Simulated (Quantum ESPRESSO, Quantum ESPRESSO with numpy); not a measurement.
# Carriers in CO2 (invented, CdI2 type), part 6 of 6

Aim: where do the bands of CO2 (invented, CdI2 type) have their extrema, how heavy are electrons and holes, and what Seebeck coefficient follows?

Quantum ESPRESSO 7.5; DFT PBEsol, scalar-relativistic, plane waves, GBRV ultrasoft pseudopotentials.

So far. Step 6 (Bands along a path): On this path the gap is indirect, 4.78 eV, with the valence top between Γ and M and the conduction bottom at M. The least direct gap is 5.22 eV. Step 9 (Curvature at the band edges): The refined gap is 4.781 eV, 8 meV under the value on the ground-state mesh, which misses an extremum.

## 10. Boltzmann transport at constant relaxation time

Boltzmann transport with one relaxation time: doping only moves the chemical potential, and τ drops out of the Seebeck and Hall coefficients.

This step: DFT PBEsol, scalar-relativistic, plane waves, GBRV ultrasoft pseudopotentials (Quantum ESPRESSO with numpy post-processing).

This step gave:

```yaml
hole_density_of_states_mass_at_300_k: 15.2 m_e, all valleys
electron_density_of_states_mass_at_300_k: 6.34 m_e, all valleys; rough where light
gap_used: 4.781 eV
```

Rigid bands, constant relaxation time; rows that the mesh does not resolve are left out; y agrees with x. Transport, by row, the first 40 of 48 rows:

```csv
T (K),"doping (cm^-3, + holes)",mu - E_VBM (eV),S x (uV/K),S z (uV/K),sigma/tau x (1/(Ω m s)),sigma/tau z (1/(Ω m s)),kappa_e/tau x (W/(m K s)),kappa_e/tau z (W/(m K s)),S² sigma/tau x (W/(m K² s)),S² sigma/tau z (W/(m K² s)),"R_H, B along z (cm³/C)",Lorenz number (1e-8 V²/K²),conductivity mass (m_e),minority/majority carriers,mean S with tau ~ 1/DOS (uV/K)
300,-1.00e21,4.832,-123.2,-68.8,4.14e19,1.58e17,2.24e14,7.84e11,6.28e11,7.50e8,-0.00376,1.81,1.02,9.90e-82,-119.2
300,-3.00e20,4.781,-222,-159.3,1.25e19,6.86e16,6.04e13,2.42e11,6.15e11,1.74e9,-0.0125,1.61,1.01,2.40e-80,-213.4
300,-1.00e20,4.748,-315.5,-252,4.16e18,2.58e16,1.95e13,8.02e10,4.15e11,1.64e9,-0.0373,1.56,1.01,2.60e-79,-304.2
300,-3.00e19,4.715,-418.8,-355.3,1.25e18,8.08e15,5.77e12,2.40e10,2.19e11,1.02e9,-0.124,1.54,1.01,3.10e-78,-406.4
300,-1.00e19,4.686,-513.3,-449.9,4.17e17,2.73e15,1.92e12,7.98e9,1.10e11,5.52e8,-0.372,1.53,1.01,2.90e-77,-500.6
300,-3.00e18,4.654,-617.1,-553.6,1.25e17,8.22e14,5.75e11,2.39e9,4.76e10,2.52e8,-1.24,1.53,1.01,3.20e-76,-604.2
300,-1.00e18,4.626,-711.7,-648.2,4.17e16,2.74e14,1.92e11,7.98e8,2.11e10,1.15e8,-3.72,1.53,1.01,2.90e-75,-698.8
300,-1.00e17,4.566,-910.1,-846.6,4.17e15,2.75e13,1.91e10,79700000,3.45e9,19700000,-37.2,1.53,1.01,2.90e-73,-897.2
300,1.00e17,0.2484,1009,1059,4.05e15,1.53e14,1.89e10,7.02e8,4.12e9,1.71e8,34.7,1.55,1.02,2.90e-73,974.6
300,1.00e18,0.1888,810.8,860.8,4.05e16,1.53e15,1.89e11,7.02e9,2.66e10,1.13e9,3.47,1.55,1.02,2.90e-75,776.1
300,3.00e18,0.1604,716.2,766.1,1.22e17,4.59e15,5.66e11,2.11e10,6.23e10,2.69e9,1.16,1.55,1.02,3.20e-76,681.5
300,1.00e19,0.1292,612.4,662.3,4.05e17,1.53e16,1.89e12,7.03e10,1.52e11,6.71e9,0.347,1.55,1.02,2.90e-77,577.8
300,3.00e19,0.1007,517.9,567.5,1.21e18,4.60e16,5.67e12,2.11e11,3.25e11,1.48e10,0.116,1.56,1.03,3.20e-78,483.2
300,1.00e20,0.0691,414.5,463.3,4.03e18,1.54e17,1.89e13,7.09e11,6.93e11,3.31e10,0.0347,1.56,1.03,2.80e-79,379.9
300,3.00e20,0.0393,320.9,367.5,1.20e19,4.71e17,5.70e13,2.17e12,1.24e12,6.36e10,0.0116,1.58,1.04,3.00e-80,286.4
300,1.00e21,0.0032,220.8,260.5,3.90e19,1.66e18,1.92e14,7.73e12,1.90e12,1.12e11,0.00355,1.64,1.06,2.20e-81,186.9
600,-1.00e21,4.809,-180.4,-125.5,4.07e19,1.23e17,4.00e14,1.00e12,1.33e12,1.94e9,-0.00377,1.64,1.04,1.60e-40,-175.8
600,-3.00e20,4.729,-282.8,-223.5,1.23e19,4.48e16,1.13e14,3.02e11,9.83e11,2.24e9,-0.0125,1.53,1.03,2.50e-39,-277.1
600,-1.00e20,4.668,-377.3,-317,4.10e18,1.58e16,3.68e13,1.00e11,5.84e11,1.59e9,-0.0376,1.49,1.03,2.40e-38,-371
600,-3.00e19,4.604,-480.9,-420.3,1.23e18,4.86e15,1.10e13,3.01e10,2.85e11,8.58e8,-0.125,1.48,1.03,2.80e-37,-474.5
600,-1.00e19,4.546,-575.6,-514.9,4.10e17,1.63e15,3.65e12,1.00e10,1.36e11,4.32e8,-0.376,1.48,1.03,2.50e-36,-569.1
600,-3.00e18,4.484,-679.3,-618.6,1.23e17,4.90e14,1.09e12,3.01e9,5.68e10,1.87e8,-1.25,1.48,1.03,2.80e-35,-672.8
600,-1.00e18,4.427,-774,-713.3,4.10e16,1.63e14,3.64e11,1.00e9,2.46e10,83100000,-3.76,1.48,1.03,2.50e-34,-767.5
600,-1.00e17,4.308,-972.4,-911.7,4.10e15,1.63e13,3.64e10,1.00e8,3.88e9,13600000,-37.6,1.48,1.03,2.50e-32,-965.9
600,1.00e17,0.5467,1085,1108,3.25e15,1.62e14,2.49e10,1.23e9,3.82e9,1.99e8,39.6,1.28,1.27,2.50e-32,1048
600,1.00e18,0.4277,886.4,909.1,3.25e16,1.62e15,2.49e11,1.23e10,2.55e10,1.34e9,3.96,1.28,1.27,2.50e-34,849.4
600,3.00e18,0.3709,791.7,814.4,9.74e16,4.86e15,7.47e11,3.69e10,6.10e10,3.22e9,1.32,1.28,1.27,2.80e-35,754.8
600,1.00e19,0.3086,688,710.7,3.25e17,1.62e16,2.49e12,1.23e11,1.54e11,8.18e9,0.396,1.28,1.27,2.50e-36,651
600,3.00e19,0.2517,593.3,616,9.73e17,4.86e16,7.47e12,3.69e11,3.43e11,1.84e10,0.132,1.28,1.27,2.80e-37,556.4
600,1.00e20,0.1891,489.7,512.1,3.24e18,1.62e17,2.49e13,1.23e12,7.77e11,4.25e10,0.0396,1.28,1.27,2.50e-38,452.8
600,3.00e20,0.1313,395.4,417.3,9.67e18,4.86e17,7.46e13,3.71e12,1.51e12,8.47e10,0.0132,1.29,1.28,2.70e-39,358.5
600,1.00e21,0.0655,292.8,313,3.17e19,1.62e18,2.48e14,1.25e13,2.72e12,1.59e11,0.00401,1.3,1.3,2.30e-40,256.1
900,-1.00e21,4.774,-215,-161.4,4.01e19,1.02e17,5.65e14,1.14e12,1.85e12,2.65e9,-0.00377,1.56,1.05,1.30e-26,-209.9
900,-3.00e20,4.664,-318.1,-261.8,1.21e19,3.45e16,1.62e14,3.42e11,1.22e12,2.37e9,-0.0126,1.49,1.05,1.80e-25,-312.6
900,-1.00e20,4.574,-412.7,-355.7,4.04e18,1.20e16,5.34e13,1.14e11,6.88e11,1.51e9,-0.0377,1.47,1.04,1.70e-24,-407
900,-3.00e19,4.479,-516.4,-459.1,1.21e18,3.64e15,1.59e13,3.41e10,3.23e11,7.66e8,-0.126,1.46,1.04,2.00e-23,-510.7
900,-1.00e19,4.393,-611,-553.7,4.04e17,1.22e15,5.31e12,1.14e10,1.51e11,3.73e8,-0.377,1.46,1.04,1.80e-22,-605.3
900,-3.00e18,4.3,-714.8,-657.5,1.21e17,3.66e14,1.59e12,3.41e9,6.20e10,1.58e8,-1.26,1.46,1.04,2.00e-21,-709.1
900,-1.00e18,4.214,-809.5,-752.1,4.04e16,1.22e14,5.30e11,1.14e9,2.65e10,68900000,-3.77,1.46,1.04,1.80e-20,-803.7
900,-1.00e17,4.036,-1008,-950.5,4.04e15,1.22e13,5.30e10,1.14e8,4.11e9,11000000,-37.7,1.46,1.04,1.80e-18,-1002
```

Mean of the diagonal. The Seebeck coefficient by p-type doping:

```csv
p-type doping (cm^-3),300 K (μV/K),600 K (μV/K),900 K (μV/K)
1.0e17,1026,1092,1127
1.0e18,828,894,928
3.0e18,733,799,834
1.0e19,629,696,730
3.0e19,534,601,635
1.0e20,431,497,532
3.0e20,336,403,437
1.0e21,234,300,333
```

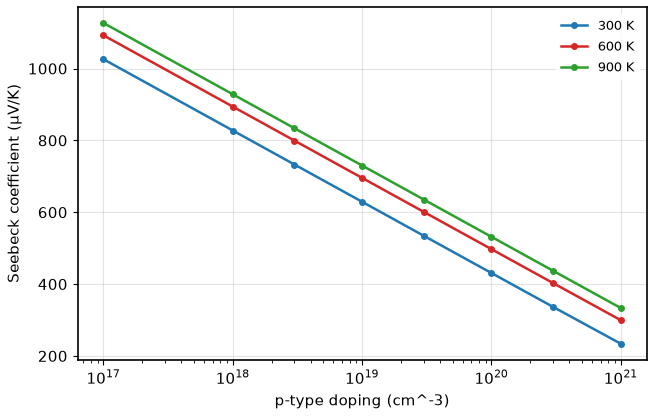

Seebeck coefficient against p-type doping.

The density of states has structure finer than the step of the table below, so its rows give means over 0.5 eV, whole bins alone (the curve runs from -1.5 to 6.26 eV). Peaks (eV: height): -0.66: 3.36, -0.34: 5.43.

The density of states by energy, zero at the valence-band maximum; means over each step:

```csv
energy (eV),density of states (states/eV/cell)
-1.0,2.09
-0.5,3.39
0.0,1.52
0.5,0
1.0,0
1.5,0
2.0,0
2.5,0
3.0,0
3.5,0
4.0,0
4.5,0.00133
5.0,0.501
5.5,0.638
6.0,0.805
```

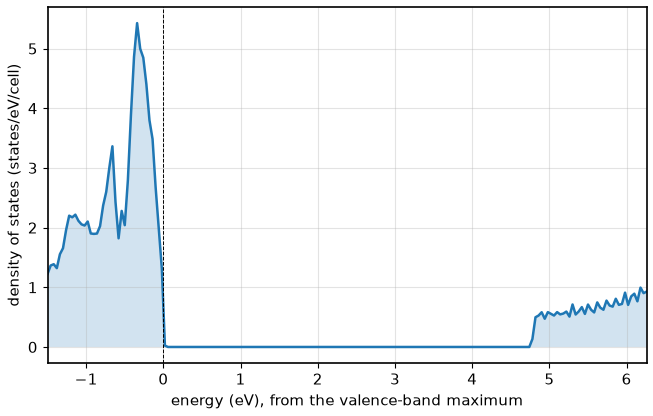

Density of states against energy.

Settings: bands on 18×18×8 points, 1505 star functions (5 a point), sums on 99×99×42; no shift of the gap.

The thermal density-of-states mass of electrons, 6.3 mₑ, differs from 7.3 mₑ from the curvature and the valley count: the parabola holds only over less than kT, as along a flat, narrow band, or the sum near the edge is coarse.

## 11. Outcome

| Quantity | Value |
| --- | --- |
| gap | 4.781 eV, indirect |
| valence-band maximum | k = (0, 0.19, -0.11) |
| conduction-band minimum | M |
| electron masses (mₑ) | 0.408, 1.87, 56.1 |
| electron valleys | 3 |
| hole valleys | 6 |
| hole masses along [100], from the top branch down (mₑ) | 0.301 |
| hole masses along [001], from the top branch down (mₑ) |  |
| Seebeck coefficient at 300 K, n-type 1e19 cm⁻³ (x, y, z) | -513, -513, -450 µV/K |
| Seebeck coefficient at 300 K, p-type 1e19 cm⁻³ (x, y, z) | 612, 612, 662 µV/K |

What this shows: CO2 (invented, CdI2 type) has an indirect gap of 4.78 eV at this level, from k = (0, 0.19, -0.11) to M, with conductivity masses of 1.00 mₑ (from the curvature) for electrons and 1.0 mₑ (thermal average) for holes. The conduction valley is strongly anisotropic: its heaviest mass is 138 times its lightest. At 1e20 cm⁻³ and 300 K the power factor over τ is larger for holes, by a factor of 1.7; equal relaxation times are assumed, which favours heavy bands. Between 1e17 and 1e18 cm⁻³ the Seebeck coefficient of holes falls by 198 µV/K, the (k/e) ln 10 = 198 µV/K a decade of a non-degenerate gas. At 300 K and 1e18 cm⁻³ the holes give a Lorenz number of 1.55e-8 V²/K², against 1.86e-8 for one parabolic band: bands that are flat along one direction or narrow against kT pull it down (1.49e-8 in two dimensions). At 300 K and 1e18 cm⁻³ the electrons give a Lorenz number of 1.53e-8 V²/K², against 1.86e-8 for one parabolic band: bands that are flat along one direction or narrow against kT pull it down (1.49e-8 in two dimensions). Semilocal functionals usually give gaps that are too small, and light masses that are too light along with them. The structure was built on a prototype and is not known to exist; its stability against other structures was not tested. A zone-centre mode is imaginary: this structure is unstable and would distort.

Wall times in the study that this comes from, which may hold more runs than are used here (Quantum ESPRESSO's pw.x, PBEsol, CO2, 3 atoms, cutoff 45 Ry), all on 4 MPI ranks of Arm Neoverse V2, shared host:

| run | k-mesh | dense mesh | runs | wall time |
| --- | --- | --- | --- | --- |
| SCF | 9×9×4 | – | 1 | 1.9 s |
| cell relaxation | 12×12×4 | – | 1 | 23 s |
| SCF | 12×12×4 | – | 1 | 3.2 s |
| states at fixed density | 18×18×8 | 18×18×8 | 1 | 5.1 s |
| bands at fixed density | – | – | 4 | 1.5 to 3.5 s each |

Each time is that of one step. Some steps read the files of earlier runs, which need not all be listed here.

[Launcher and loader lines and one remark on files are left out of these logs.]

[Logs are printed without paths, hosts, clocks, repeated set-up lines and the standing remarks that a program may print on its own settings, such as how far it seeks lower states.]

[Hosts, paths, dates, database ids (printed as entryN), source tags and the programs' standing remarks are cut or masked in the printed files.]
